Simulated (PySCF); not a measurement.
## C3H10ClPSi: a changed input and its effect

System: C3H10ClPSi.
Method of run A: GIAO PBE0/Sadlej pVTZ NMR shielding, non-relativistic, gas phase (PySCF 2.14.0).

The geometry comes from this level: GFN2-xTB. Text and figures count atoms from 1; the logs count them from 0 in places.

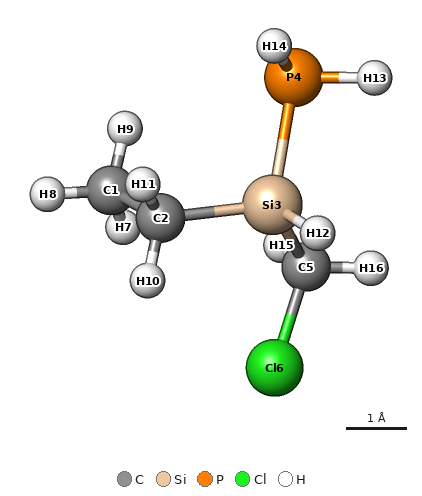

**Figure 1.** The structure as given in the input (ball-and-stick view, seen at a tilt; atoms are numbered from 1 in the order of the input).

## The input, run A
```
{"job": {"kind": "nmr", "xc": "PBE0", "basis": "Sadlej pVTZ", "pop": false, "scf": {"aux": "def2-qzvpp-jkfit"}}, "charge": 0, "multiplicity": 1}
C     -1.908620    -0.497511     0.126512
C     -0.965758    -0.136515    -1.017595
Si     0.832071     0.114157    -0.428847
P      1.436726    -1.706094     0.748454
C      0.920118     1.551582     0.838311
Cl     0.146641     3.010435     0.167351
H     -1.981646     0.323025     0.836263
H     -2.907506    -0.709532    -0.250040
H     -1.548254    -1.379591     0.655382
H     -1.321207     0.770382    -1.506097
H     -0.992950    -0.928254    -1.768079
H      1.699074     0.476089    -1.562857
H      2.797432    -1.475749     0.652413
H      1.439787    -2.548455    -0.348799
H      0.402106     1.318148     1.766496
H      1.944388     1.826825     1.079719
```

The first line tells a small driver script what to run in PySCF; the rest is the geometry in Å.

Command:
```bash
OMP_NUM_THREADS=1 python <driver script> task.json out
```

Hardware: 1 CPU thread, shared host.

## Output (run A)
```
final grid: 122944 points
cycle   1  E = -1210.8466679234  dE =  2.564e-01  |g| = 3.805e-01  |ddm| = 2.325e+01
cycle   2  E = -1210.8396629127  dE =  7.005e-03  |g| = 3.969e-01  |ddm| = 3.162e+00
cycle   3  E = -1210.8819891081  dE = -4.233e-02  |g| = 5.443e-02  |ddm| = 1.684e+00
cycle   4  E = -1210.8827060402  dE = -7.169e-04  |g| = 2.119e-02  |ddm| = 2.973e-01
cycle   5  E = -1210.8828225602  dE = -1.165e-04  |g| = 4.786e-03  |ddm| = 1.144e-01
cycle   6  E = -1210.8828285312  dE = -5.971e-06  |g| = 1.700e-03  |ddm| = 2.225e-02
cycle   7  E = -1210.8828292330  dE = -7.018e-07  |g| = 4.443e-04  |ddm| = 6.243e-03
cycle   8  E = -1210.8828292880  dE = -5.499e-08  |g| = 9.012e-05  |ddm| = 1.858e-03
cycle   9  E = -1210.8828292902  dE = -2.253e-09  |g| = 2.032e-05  |ddm| = 4.279e-04
cycle  10  E = -1210.8828292903  dE = -1.135e-10  |g| = 5.274e-06  |ddm| = 1.207e-04
converged SCF energy = -1210.8828292903

GIAO shielding tensors (ppm)
atom      isotropic    diamagn.    paramagn.     s11        s22        s33       span
  0 C      191.456     128.910      62.546    182.998    184.866    206.504     23.506
  1 C      188.369      51.974     136.394    181.337    185.881    197.887     16.550
  2 Si     368.657     896.089    -527.432    332.060    375.784    398.127     66.067
  3 P      640.469     985.360    -344.891    564.612    639.684    717.110    152.497
  4 C      164.133      87.348      76.785    137.268    145.758    209.374     72.106
  5 Cl     932.614    1140.115    -207.501    832.872    866.592   1098.379    265.507
  6 H       31.066      17.741      13.325     25.991     30.893     36.315     10.324
  7 H       30.537      13.114      17.423     25.375     27.613     38.622     13.247
  8 H       30.866      21.639       9.228     24.879     31.683     36.036     11.157
  9 H       30.341      15.838      14.503     26.640     28.538     35.844      9.204
 10 H       31.026      12.781      18.245     26.640     28.624     37.813     11.172
 11 H       26.704      29.364      -2.660     23.127     24.992     31.993      8.866
 12 H       31.191      21.757       9.433     25.393     28.599     39.580     14.187
 13 H       31.218      23.435       7.783     25.380     28.511     39.764     14.384
 14 H       28.695      15.914      12.781     23.661     28.434     33.989     10.328
 15 H       28.677      24.743       3.934     22.104     29.147     34.780     12.676
```

The input of run B differs as follows (lines with − go, lines with + come):
```diff
-"basis": "Sadlej pVTZ"
-"pop": false
-"scf": {"aux": "def2-qzvpp-jkfit"}
+"basis": "pcSseg-1"
```

Predict how the results change.

The total energy of run B is 62.5 kcal/mol higher, which measures the change of settings and not a stability. The LUMO goes from −0.33 to 0.07 eV. The dipole moment goes from 1.34 to 1.49 D. Of all shieldings, the largest change is that of C1, by −13.6 ppm. The SCF takes 12 iterations against 10. The basis functions go from 258 to 173.

## Output (run B)
```
coarse grid: 14336 points
cycle   1  E = -1210.7111418316  dE =  2.618e-01  |g| = 3.698e-01  |ddm| = 3.461e+00
cycle   2  E = -1210.7044279045  dE =  6.714e-03  |g| = 4.102e-01  |ddm| = 7.793e-01
cycle   3  E = -1210.7486021364  dE = -4.417e-02  |g| = 4.299e-02  |ddm| = 4.219e-01
cycle   4  E = -1210.7490287521  dE = -4.266e-04  |g| = 1.658e-02  |ddm| = 6.140e-02
cycle   5  E = -1210.7490914131  dE = -6.266e-05  |g| = 4.512e-03  |ddm| = 1.997e-02
cycle   6  E = -1210.7490962293  dE = -4.816e-06  |g| = 1.692e-03  |ddm| = 5.943e-03
final grid: 122944 points
cycle   7  E = -1210.7831600219  dE = -2.952e-05  |g| = 8.872e-03  |ddm| = 2.758e-02
cycle   8  E = -1210.7831471147  dE =  1.291e-05  |g| = 1.122e-02  |ddm| = 1.677e-02
cycle   9  E = -1210.7831796158  dE = -3.250e-05  |g| = 8.187e-04  |ddm| = 9.937e-03
cycle  10  E = -1210.7831797435  dE = -1.277e-07  |g| = 2.514e-04  |ddm| = 1.069e-03
cycle  11  E = -1210.7831797598  dE = -1.623e-08  |g| = 5.042e-05  |ddm| = 2.744e-04
cycle  12  E = -1210.7831797604  dE = -5.950e-10  |g| = 1.734e-05  |ddm| = 6.340e-05
converged SCF energy = -1210.7831797604

GIAO shielding tensors (ppm)
atom      isotropic    diamagn.    paramagn.     s11        s22        s33       span
  0 C      177.835     247.853     -70.018    172.657    174.756    186.093     13.436
  1 C      180.026     252.232     -72.205    174.959    176.920    188.199     13.240
  2 Si     362.374     880.314    -517.940    323.846    371.512    391.762     67.916
  3 P      628.990     967.986    -338.996    556.130    621.610    709.231    153.101
  4 C      155.236     252.830     -97.594    128.998    140.648    196.062     67.064
  5 Cl     931.524    1146.514    -214.990    829.180    864.415   1100.977    271.797
  6 H       30.766      30.719       0.046     25.497     30.571     36.230     10.733
  7 H       30.385      28.544       1.840     25.096     27.305     38.753     13.657
  8 H       30.680      30.674       0.006     24.601     31.383     36.058     11.457
  9 H       30.299      30.887      -0.588     26.162     28.341     36.393     10.231
 10 H       31.145      31.422      -0.277     26.679     28.568     38.188     11.509
 11 H       26.827      29.667      -2.840     23.383     24.865     32.233      8.850
 12 H       30.757      29.867       0.890     24.998     27.774     39.499     14.501
 13 H       30.818      30.282       0.536     25.017     27.856     39.581     14.564
 14 H       28.668      31.202      -2.534     23.447     28.324     34.232     10.786
 15 H       28.680      29.908      -1.227     21.899     28.980     35.162     13.264
```

## The two runs side by side

| quantity | run A | run B |
| --- | --- | --- |
| outcome | converged | converged |
| total energy (hartree) | −1210.882829 | −1210.783180 |
| HOMO (eV) | −7.55 | −7.59 |
| LUMO (eV) | −0.33 | 0.07 |
| dipole moment (D) | 1.34 | 1.49 |
| shielding of C1 (ppm) | 191.5 | 177.8 |
| shielding of C2 (ppm) | 188.4 | 180.0 |
| shielding of Si3 (ppm) | 368.7 | 362.4 |
| shielding of P4 (ppm) | 640.5 | 629.0 |
| shielding of C5 (ppm) | 164.1 | 155.2 |
| shielding of Cl6 (ppm) | 932.6 | 931.5 |
| shielding of H13 (ppm) | 31.2 | 30.8 |
| SCF iterations | 10 | 12 |
| basis functions | 258 | 173 |
| wall time (shared host) | 74 s | 38 s |

Hardware used for the timed runs behind this: one thread of Arm Neoverse N1. The machines were shared with other jobs.
